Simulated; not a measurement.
# Ga₂S₂ 4 layers: electron bands

Ga₂S₂ 4 layers; a = 3.537 Å in the plane. The plot shows bands calculated with the PBEsol functional (a plane-wave cutoff of 420 eV and 18 × 18 × 1 k-points). Zero is the top of the valence band.

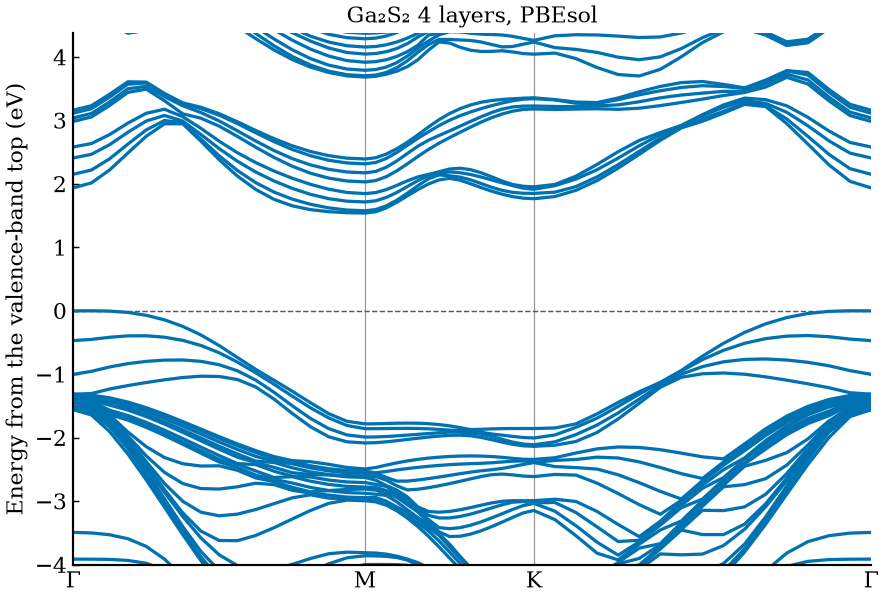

**Where on the path does the valence band peak?** At Γ.

**Where is the bottom of the conduction band?** At M.

**Is the gap on this path direct, and how large is it?** Indirect, 1.54 eV; the smallest vertical gap is 1.94 eV.

Gaps from PBEsol tend to fall short of measured ones, often by a third or more.

The run (SCF, bands and DOS, PBEsol-D3(BJ), GaS, 16 atoms, k-mesh 18×18×1, cutoff 420 eV) took 72 s on 8 threads of Arm Neoverse V2, shared host.
